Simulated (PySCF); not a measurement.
```yaml
atoms:
  - { symbol: Si, position_ang: [1.0833, -0.5028, 0.3826] }
  - { symbol: C, position_ang: [1.5576, -0.6829, 2.1768] }
  - { symbol: H, position_ang: [1.7234, -1.7448, 2.4169] }
  - { symbol: H, position_ang: [0.7592, -0.3153, 2.8395] }
  - { symbol: H, position_ang: [2.4821, -0.1303, 2.4041] }
  - { symbol: C, position_ang: [2.4567, -1.0368, -0.7566] }
  - { symbol: H, position_ang: [2.6572, -2.1133, -0.6437] }
  - { symbol: H, position_ang: [3.3820, -0.4885, -0.5204] }
  - { symbol: H, position_ang: [2.2071, -0.8408, -1.8093] }
  - { symbol: O, position_ang: [0.7470, 1.0786, -0.0393] }
  - { symbol: C, position_ang: [-0.2122, 1.8883, 0.6158] }
  - { symbol: C, position_ang: [-1.0296, 2.6098, -0.4398] }
  - { symbol: C, position_ang: [0.4912, 2.8498, 1.5584] }
  - { symbol: H, position_ang: [-0.8974, 1.2495, 1.2100] }
  - { symbol: H, position_ang: [-0.3685, 3.2285, -1.0661] }
  - { symbol: H, position_ang: [-1.7875, 3.2614, 0.0208] }
  - { symbol: H, position_ang: [-1.5421, 1.8895, -1.0942] }
  - { symbol: H, position_ang: [1.0585, 2.3016, 2.3250] }
  - { symbol: H, position_ang: [1.1983, 3.4765, 0.9933] }
  - { symbol: H, position_ang: [-0.2299, 3.5070, 2.0679] }
  - { symbol: O, position_ang: [-0.2933, -1.4304, 0.2257] }
  - { symbol: C, position_ang: [-1.3298, -1.3632, -0.7296] }
  - { symbol: C, position_ang: [-2.2202, -2.5729, -0.5210] }
  - { symbol: C, position_ang: [-0.8003, -1.2736, -2.1521] }
  - { symbol: H, position_ang: [-1.9299, -0.4526, -0.5311] }
  - { symbol: H, position_ang: [-1.6562, -3.4969, -0.7229] }
  - { symbol: H, position_ang: [-3.0945, -2.5419, -1.1884] }
  - { symbol: H, position_ang: [-2.5725, -2.6098, 0.5198] }
  - { symbol: H, position_ang: [-0.2176, -0.3512, -2.2967] }
  - { symbol: H, position_ang: [-0.1542, -2.1372, -2.3765] }
  - { symbol: H, position_ang: [-1.6295, -1.2664, -2.8756] }
```

Geometry: PBE0-D3(BJ)/def2-SVP.

All numbers below come from PBE0/pcSseg-1, SCF density, gas phase, non-relativistic in PySCF.

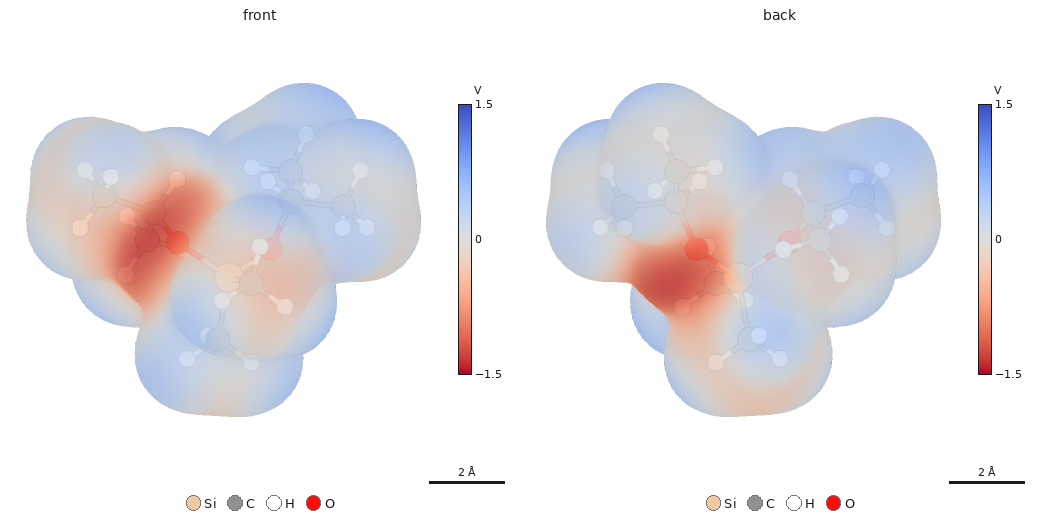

C$_{8}$H$_{20}$O$_{2}$Si (SMILES CC(C)O[Si](C)(C)OC(C)C). The molecular electrostatic potential painted on the density surface at 0.001 e/bohr³, seen from the front and from behind; the colour scale runs from red (negative) to blue (positive).

**Describe the electrostatic potential map.**

The most negative region (about −1.3 V, or −30 kcal/mol for a unit charge) lies over O10 and O21, the most positive (about +0.5 V, or +12 kcal/mol for a unit charge) over the H atoms.

**How polar is the molecule by this calculation?**

Its dipole moment is 0.70 D.

Time and hardware: the PBE0/pcSseg-1 NMR shielding run behind this (31 atoms in its input) needed 62 s of wall time on 2 threads of AMD EPYC 7R43, with a peak memory of 2.2 GiB. The host was shared, so the time is rough.
